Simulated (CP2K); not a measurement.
Acetic acid has these distinct C atoms: C1 (bonded to C and 3 H) and C2 (bonded to C and 2 O).

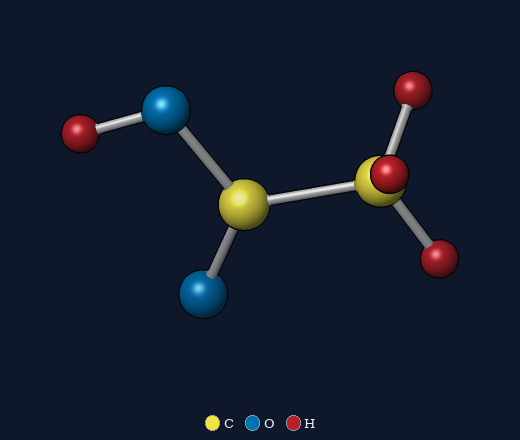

The molecule (carbon yellow, oxygen blue, hydrogen red).

```xyz
8

C    -0.9587   -0.1457    0.0144
C     0.4635    0.2992   -0.1911
O     1.3443   -0.4717    0.5304
O     0.8386    1.2192   -0.8974
H    -1.6299    0.4989   -0.5585
H    -1.0759   -1.1897   -0.3054
H    -1.2128   -0.1034    1.0816
H     2.2308   -0.1069    0.3260
```

Their partial C K spectra (CP2K XAS_TDP, all-electron GAPW, PBEh(45%), aug-cc-pVDZ, TDA, GW2X-corrected core level, no relativity) are given in random order, each times the number of alike atoms.

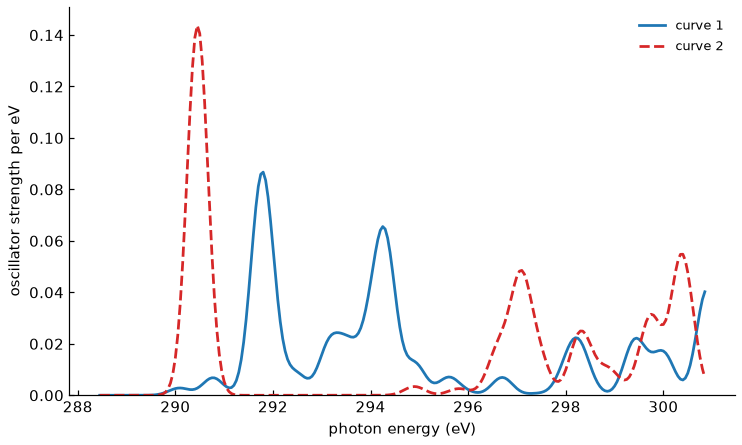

Gaussian full width 0.5 eV, oscillator strength per eV, alike atoms added, rows of zeros left out.

**Question.** Which curve belongs to which atom?

Curve 1: C1 (bonded to C and 3 H), leading line at 291.71 eV (f = 0.024 an atom), ionisation energy 293.02 eV, term value 1.31 eV. Curve 2: C2 (bonded to C and 2 O), leading line at 290.45 eV (f = 0.077 an atom), ionisation energy 296.96 eV, term value 6.51 eV. The leading line of an atom is its first one with 35 % of the strongest within 2.5 eV of its lowest line over the strength cut. A line lies at the core ionisation energy, which rises as an atom loses charge to its neighbours or to a π system, less the term value, which is large for a low π* or σ* orbital with weight on that atom.

Measured cost: 14 s on 2 threads of Arm Neoverse V2, shared host (CP2K, core-level spectrum, PBEh(45%), all-electron, C2H4O2, 8 atoms, basis aug-cc-pVDZ).

[Banner, clock and machine lines of the logs are left out without a mark of their own.]

[Logs are printed without paths, hosts, clocks, repeated set-up lines and the standing remarks that a program may print on its own settings, such as how far it seeks lower states.]

[Hosts, paths, dates, database ids (printed as entryN), source tags and the programs' standing remarks are cut or masked in the printed files.]
